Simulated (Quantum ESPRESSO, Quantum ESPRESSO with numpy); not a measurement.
# BeCdO2 (invented, CuAu-ordered zincblende type): band edges, effective masses and transport, part 7 of 7

Aim: where do the bands of BeCdO2 (invented, CuAu-ordered zincblende type) have their extrema, how heavy are electrons and holes, and what Seebeck coefficient follows?

Quantum ESPRESSO 7.5; DFT PBE, scalar-relativistic, plane waves, GBRV ultrasoft pseudopotentials.

So far. Step 6 (Bands along a path): On this path the gap is direct, 0.90 eV, with the valence top at Γ and the conduction bottom at Γ. Step 9 (Curvature at the band edges): The refined gap is 0.896 eV, within a few meV of the value on the ground-state mesh.

### Step 10. Boltzmann transport at constant relaxation time

The bands are interpolated by star functions and summed on a fine mesh. With rigid bands and one relaxation time τ, the Seebeck coefficient is free of τ and the conductivities scale with it.

This step: DFT PBE, scalar-relativistic, plane waves, GBRV ultrasoft pseudopotentials (Quantum ESPRESSO with numpy post-processing).

Numbers from this step:

```
hole density-of-states mass at 300 K     : 4.02 m_e, all valleys
electron density-of-states mass at 300 K : 0.23 m_e, all valleys; rough where light
gap used                                 : 0.8961 eV
```

Rigid bands, constant relaxation time; rows that the mesh does not resolve are left out; y agrees with x. Transport, by row, the first 40 of 46 rows:

| T (K) | doping (cm^-3, + holes) | mu - E_VBM (eV) | S x (uV/K) | S z (uV/K) | sigma/tau x (1/(Ω m s)) | sigma/tau z (1/(Ω m s)) | kappa_e/tau x (W/(m K s)) | kappa_e/tau z (W/(m K s)) | S² sigma/tau x (W/(m K² s)) | S² sigma/tau z (W/(m K² s)) | R_H, B along z (cm³/C) | Lorenz number (1e-8 V²/K²) | conductivity mass (m_e) | minority/majority carriers | mean S with tau ~ 1/DOS (uV/K) |
| --- | --- | --- | --- | --- | --- | --- | --- | --- | --- | --- | --- | --- | --- | --- | --- |
| 300 | -1.00e21 | 1.812 | -11.4 | -14.4 | 4.50e19 | 5.37e19 | 3.30e14 | 3.96e14 | 5.81e9 | 1.11e10 | -0.00626 | 2.45 | 0.588 | 7.30e-32 | -0.2 |
| 300 | -3.00e20 | 1.409 | -19.6 | -24.4 | 2.02e19 | 2.04e19 | 1.48e14 | 1.50e14 | 7.76e9 | 1.22e10 | -0.0209 | 2.44 | 0.417 | 1.40e-24 | -4.6 |
| 300 | -1.00e20 | 1.179 | -35.7 | -40.6 | 8.91e18 | 7.81e18 | 6.37e13 | 5.57e13 | 1.13e10 | 1.29e10 | -0.0629 | 2.38 | 0.33 | 3.10e-20 | -15.9 |
| 300 | -3.00e19 | 1.033 | -72.3 | -77.5 | 3.26e18 | 2.58e18 | 2.18e13 | 1.76e13 | 1.70e10 | 1.55e10 | -0.209 | 2.24 | 0.279 | 3.00e-17 | -42.6 |
| 300 | -3.00e18 | 0.9073 | -214.4 | -219 | 3.76e17 | 2.80e17 | 2.15e12 | 1.65e12 | 1.73e10 | 1.34e10 | -2.09 | 1.92 | 0.246 | 3.90e-14 | -172.3 |
| 300 | -1.00e18 | 0.8729 | -302.9 | -307.6 | 1.27e17 | 9.42e16 | 7.07e11 | 5.39e11 | 1.17e10 | 8.92e9 | -6.24 | 1.87 | 0.242 | 4.40e-13 | -258.1 |
| 300 | -1.00e17 | 0.8105 | -498.4 | -503.1 | 1.28e16 | 9.47e15 | 7.02e10 | 5.35e10 | 3.19e9 | 2.40e9 | -62.3 | 1.84 | 0.24 | 4.90e-11 | -452.5 |
| 300 | 1.00e17 | 0.1968 | 871.2 | 865.6 | 1.00e15 | 1.36e15 | 6.17e9 | 7.43e9 | 7.61e8 | 1.02e9 | 313 | 1.96 | 2.52 | 5.00e-11 | 805 |
| 300 | 1.00e18 | 0.1372 | 672.8 | 667.2 | 1.00e16 | 1.36e16 | 6.17e10 | 7.43e10 | 4.54e9 | 6.03e9 | 31.3 | 1.96 | 2.52 | 4.90e-13 | 606.6 |
| 300 | 3.00e18 | 0.1087 | 578.2 | 572.7 | 3.01e16 | 4.06e16 | 1.85e11 | 2.23e11 | 1.01e10 | 1.33e10 | 10.4 | 1.96 | 2.52 | 5.50e-14 | 512.1 |
| 300 | 1.00e19 | 0.0773 | 474.8 | 469.3 | 1.00e17 | 1.35e17 | 6.18e11 | 7.43e11 | 2.26e10 | 2.98e10 | 3.13 | 1.97 | 2.52 | 4.90e-15 | 408.7 |
| 300 | 3.00e19 | 0.0481 | 381.2 | 375.7 | 2.99e17 | 4.04e17 | 1.86e12 | 2.23e12 | 4.35e10 | 5.70e10 | 1.05 | 1.98 | 2.53 | 5.20e-16 | 315.1 |
| 300 | 1.00e20 | 0.0141 | 281.2 | 275.6 | 9.86e17 | 1.33e18 | 6.29e12 | 7.45e12 | 7.80e10 | 1.01e11 | 0.315 | 2.02 | 2.56 | 4.20e-17 | 214.9 |
| 300 | 3.00e20 | -0.0219 | 197.3 | 190.7 | 2.86e18 | 3.82e18 | 1.94e13 | 2.23e13 | 1.11e11 | 1.39e11 | 0.107 | 2.14 | 2.66 | 3.50e-18 | 129.7 |
| 300 | 1.00e21 | -0.0747 | 129.3 | 115.1 | 8.54e18 | 1.12e19 | 6.77e13 | 7.19e13 | 1.43e11 | 1.48e11 | 0.0332 | 2.44 | 2.99 | 1.40e-19 | 51.2 |
| 600 | -1.00e21 | 1.807 | -22.2 | -26.7 | 4.48e19 | 5.36e19 | 6.49e14 | 7.75e14 | 2.20e10 | 3.83e10 | -0.00629 | 2.41 | 0.591 | 5.30e-16 | 0.1 |
| 600 | -3.00e20 | 1.402 | -39.5 | -47.1 | 2.00e19 | 2.03e19 | 2.83e14 | 2.89e14 | 3.11e10 | 4.49e10 | -0.021 | 2.37 | 0.421 | 4.40e-12 | -10 |
| 600 | -1.00e20 | 1.169 | -70.9 | -80 | 8.66e18 | 7.68e18 | 1.15e14 | 1.05e14 | 4.35e10 | 4.91e10 | -0.0634 | 2.24 | 0.338 | 1.20e-9 | -33.9 |
| 600 | -3.00e19 | 1.014 | -131.9 | -140.7 | 3.07e18 | 2.50e18 | 3.71e13 | 3.18e13 | 5.34e10 | 4.95e10 | -0.211 | 2.04 | 0.293 | 8.10e-8 | -87.6 |
| 600 | -1.00e19 | 0.9233 | -208.2 | -216.6 | 1.10e18 | 8.65e17 | 1.24e13 | 1.05e13 | 4.76e10 | 4.06e10 | -0.634 | 1.92 | 0.276 | 1.40e-6 | -160.6 |
| 600 | -3.00e18 | 0.848 | -304.3 | -312.5 | 3.39e17 | 2.64e17 | 3.72e12 | 3.10e12 | 3.14e10 | 2.58e10 | -2.11 | 1.86 | 0.269 | 2.00e-5 | -254.8 |
| 600 | -1.00e18 | 0.7873 | -396.6 | -404.7 | 1.14e17 | 8.84e16 | 1.24e12 | 1.03e12 | 1.79e10 | 1.45e10 | -6.34 | 1.85 | 0.267 | 1.90e-4 | -346.4 |
| 600 | -1.00e17 | 0.6675 | -589.7 | -596.5 | 1.17e16 | 9.05e15 | 1.62e11 | 1.45e11 | 4.06e9 | 3.22e9 | -61.9 | 2.42 | 0.266 | 0.019 | -541.8 |
| 600 | 1.00e17 | 0.4633 | 597.2 | 682.1 | 1.05e15 | 1.13e15 | 4.18e11 | 3.38e11 | 3.74e8 | 5.24e8 | 30.9 | 60.7 | 2.67 | 0.019 | -796.8 |
| 600 | 1.00e18 | 0.3452 | 814.5 | 779.7 | 8.10e15 | 9.36e15 | 1.66e11 | 1.31e11 | 5.37e9 | 5.69e9 | 29.3 | 3.02 | 3.31 | 2.00e-4 | 428.1 |
| 600 | 3.00e18 | 0.2884 | 724.9 | 688.3 | 2.42e16 | 2.80e16 | 3.59e11 | 2.87e11 | 1.27e10 | 1.33e10 | 9.91 | 2.19 | 3.32 | 2.20e-5 | 588.6 |
| 600 | 1.00e19 | 0.226 | 621.9 | 585.1 | 8.07e16 | 9.32e16 | 1.14e12 | 9.15e11 | 3.12e10 | 3.19e10 | 2.98 | 2.09 | 3.32 | 2.00e-6 | 508.7 |
| 600 | 3.00e19 | 0.1689 | 527.8 | 490.8 | 2.42e17 | 2.79e17 | 3.41e12 | 2.73e12 | 6.73e10 | 6.72e10 | 0.991 | 2.09 | 3.33 | 2.20e-7 | 416.6 |
| 600 | 1.00e20 | 0.1055 | 425.9 | 388.5 | 8.02e17 | 9.20e17 | 1.13e13 | 9.02e12 | 1.45e11 | 1.39e11 | 0.296 | 2.09 | 3.35 | 1.90e-8 | 314.5 |
| 600 | 3.00e20 | 0.0456 | 336.3 | 297.6 | 2.37e18 | 2.69e18 | 3.32e13 | 2.64e13 | 2.68e11 | 2.38e11 | 0.0978 | 2.08 | 3.41 | 2.00e-9 | 223.9 |
| 600 | 1.00e21 | -0.0262 | 247.8 | 205.7 | 7.58e18 | 8.21e18 | 1.04e14 | 8.14e13 | 4.66e11 | 3.47e11 | 0.0282 | 2.06 | 3.62 | 1.50e-10 | 133.7 |
| 900 | -3.00e20 | 1.389 | -59.3 | -69.9 | 1.96e19 | 2.00e19 | 4.00e14 | 4.15e14 | 6.88e10 | 9.75e10 | -0.0213 | 2.29 | 0.429 | 1.10e-7 | -17.8 |
| 900 | -1.00e20 | 1.15 | -103.4 | -115.6 | 8.29e18 | 7.50e18 | 1.56e14 | 1.48e14 | 8.86e10 | 1.00e11 | -0.0642 | 2.12 | 0.351 | 7.00e-6 | -55.1 |
| 900 | -3.00e19 | 0.9805 | -177.6 | -189.7 | 2.86e18 | 2.41e18 | 4.92e13 | 4.49e13 | 9.02e10 | 8.68e10 | -0.214 | 1.96 | 0.312 | 2.10e-4 | -125.4 |
| 900 | -1.00e19 | 0.8696 | -260.7 | -272.6 | 1.01e18 | 8.28e17 | 1.69e13 | 1.52e13 | 6.85e10 | 6.15e10 | -0.641 | 1.92 | 0.298 | 0.0026 | -207 |
| 900 | -3.00e18 | 0.7688 | -354.9 | -366.3 | 3.18e17 | 2.59e17 | 6.41e12 | 5.74e12 | 4.00e10 | 3.47e10 | -2.07 | 2.31 | - | 0.031 | -303.2 |
| 900 | -1.00e18 | 0.6955 | -416 | -425.3 | 1.30e17 | 1.06e17 | 5.32e12 | 4.74e12 | 2.25e10 | 1.91e10 | -5.01 | 4.67 | - | 0.2 | -380.1 |
| 900 | -1.00e17 | 0.639 | -418.3 | -420.6 | 6.63e16 | 5.42e16 | 7.47e12 | 6.61e12 | 1.16e10 | 9.59e9 | -9.33 | 12.8 | - | 0.84 | -446 |
| 900 | 1.00e17 | 0.6249 | -402.3 | -401.2 | 5.68e16 | 4.66e16 | 8.41e12 | 7.42e12 | 9.19e9 | 7.50e9 | -10.6 | 16.8 | - | 0.84 | -463.2 |
| 900 | 1.00e18 | 0.5691 | -202.9 | -182.7 | 3.45e16 | 2.91e16 | 1.30e13 | 1.11e13 | 1.42e9 | 9.72e8 | -13 | 41.9 | - | 0.2 | -536.8 |

Mean of the diagonal. Seebeck coefficient against p-type doping:

| p-type doping (cm^-3) | 300 K (μV/K) | 600 K (μV/K) | 900 K (μV/K) |
| --- | --- | --- | --- |
| 1.0e17 | 869 | 626 | -402 |
| 1.0e18 | 671 | 803 | -196 |
| 3.0e18 | 576 | 713 | 334 |
| 1.0e19 | 473 | 610 | 619 |
| 3.0e19 | 379 | 516 | 578 |
| 1.0e20 | 279 | 413 | 481 |
| 3.0e20 | 195 | 323 | 388 |
| 1.0e21 | 124 | 234 | 289 |

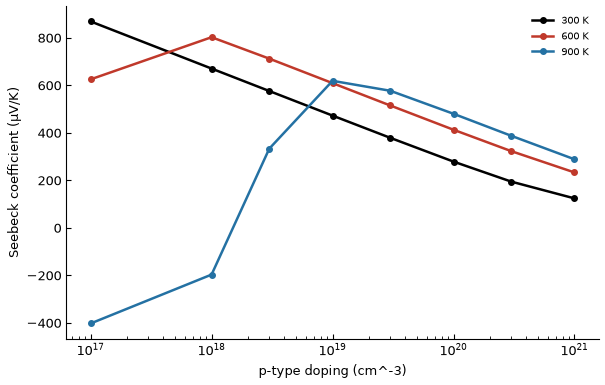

Seebeck coefficient, plotted against p-type doping.

The density of states has structure finer than the step of the table below, so its rows give means over 0.2 eV, whole bins alone (the curve runs from -1.5 to 2.38 eV). Peaks (eV: height): -0.26: 8.81.

Table of density of states by energy, zero at the valence-band maximum; means over each step:

| energy (eV) | density of states (states/eV/cell) |
| --- | --- |
| -1.4 | 2.06 |
| -1.2 | 2.04 |
| -1.0 | 1.97 |
| -0.8 | 1.72 |
| -0.6 | 1.45 |
| -0.4 | 2.76 |
| -0.2 | 4.22 |
| 0.0 | 0.275 |
| 0.2 | 0 |
| 0.4 | 0 |
| 0.6 | 0 |
| 0.8 | 5.0e-5 |
| 1.0 | 0.0121 |
| 1.2 | 0.0296 |
| 1.4 | 0.0491 |
| 1.6 | 0.0748 |
| 1.8 | 0.105 |
| 2.0 | 0.145 |
| 2.2 | 0.193 |

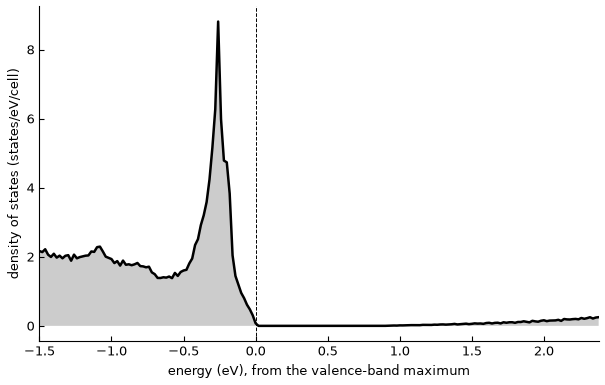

Density of states against energy.

The hot, lightly doped rows show conduction by both carriers. Its onset is set by the gap, which a semilocal level does not get right.

Settings: bands on 18×18×10 points, 2063 star functions (5 a point), sums on 99×99×60; no shift of the gap.

The thermal density-of-states mass of electrons, 0.23 mₑ, agrees with 0.22 mₑ from the curvature and the valley count.

### Step 11. Outcome

```
gap                                                      : 0.896 eV, direct
valence-band maximum                                     : Γ
conduction-band minimum                                  : Γ
electron masses (mₑ)                                     : 0.192, 0.192, 0.286
hole masses along [100], from the top branch down (mₑ)   : 7.98, 0.193
hole masses along [001], from the top branch down (mₑ)   : 1.7, 1.7
Seebeck coefficient at 300 K, p-type 1e19 cm⁻³ (x, y, z) : 475, 475, 469 µV/K
```

In words: BeCdO2 (invented, CuAu-ordered zincblende type) has a direct gap of 0.90 eV at this level, from Γ to Γ, with conductivity masses of 0.22 mₑ (from the curvature) for electrons and 2.5 mₑ (thermal average) for holes. The valence top is 2-fold degenerate, so holes have several branches whose masses depend on direction. At 1e20 cm⁻³ and 300 K the power factor over τ is larger for holes, by a factor of 7.2; equal relaxation times are assumed, which favours heavy bands. At low doping and high temperature, carriers excited across this gap cut the Seebeck coefficient and raise the Lorenz number. Between 1e17 and 1e18 cm⁻³ the Seebeck coefficient of holes falls by 198 µV/K, the (k/e) ln 10 = 198 µV/K a decade of a non-degenerate gas. The Lorenz number goes from 1.96 there (1.86 for one parabolic band at constant τ) to 2.44 at 1e21 cm⁻³, near the degenerate limit of 2.44, in 1e-8 V²/K². Semilocal functionals usually give gaps that are too small, and light masses that are too light along with them. Spin–orbit coupling is left out, which can shift and split bands of the heavier elements. The structure was built on a prototype and is not known to exist; its stability against other structures was not tested.

Wall times in the study that this comes from, which may hold more runs than are used here (Quantum ESPRESSO's pw.x, PBE, BeCdO2, 4 atoms, cutoff 45 Ry), all on 4 MPI ranks of Arm Neoverse V2, shared host:

| run | k-mesh | dense mesh | runs | wall time |
| --- | --- | --- | --- | --- |
| SCF | 6×6×4 | – | 1 | 5.1 s |
| cell relaxation | 8×8×6 | – | 1 | 85 s |
| SCF | 8×8×6 | – | 1 | 8.2 s |
| states at fixed density | 18×18×10 | 18×18×10 | 1 | 31 s |
| bands at fixed density | – | – | 4 | 2.9 to 16 s each |

Each time is that of one step. Some steps read the files of earlier runs, which need not all be listed here.

[Launcher and loader lines and one remark on files are left out of these logs.]

[Logs are printed without paths, hosts, clocks, repeated set-up lines and the standing remarks that a program may print on its own settings, such as how far it seeks lower states.]

[Hosts, paths, dates, database ids (printed as entryN), source tags and the programs' standing remarks are cut or masked in the printed files.]
